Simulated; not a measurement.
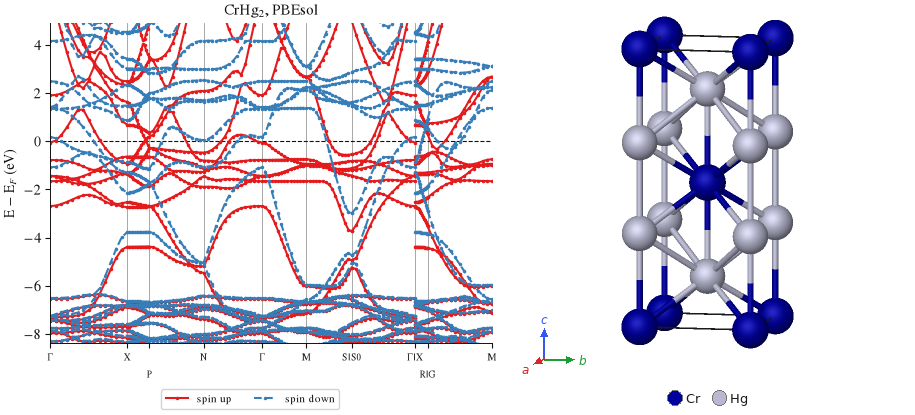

Band structure, beside the structure. Energies are counted from the Fermi level.

Calculation on CrHg$_{2}$, space group I4/mmm, 3 atoms in the cell, MoSi2 type.

Level of theory: DFT PBEsol, scalar-relativistic, plane waves, PAW, spin-polarised, 12×12×12 k mesh.

Q: Is there a gap at the Fermi level?

A: A metal: 2 spin-up and 2 spin-down bands cross the Fermi level along this path.

The structure was built from a prototype or by substitution, so it need not be a known phase. Spin-orbit coupling is left out, which matters for Hg.

The run behind this (3 atoms in its input, 2 SCF iterations) needed 63 s of wall time on 4 threads (processor not recorded). The program was a development build.
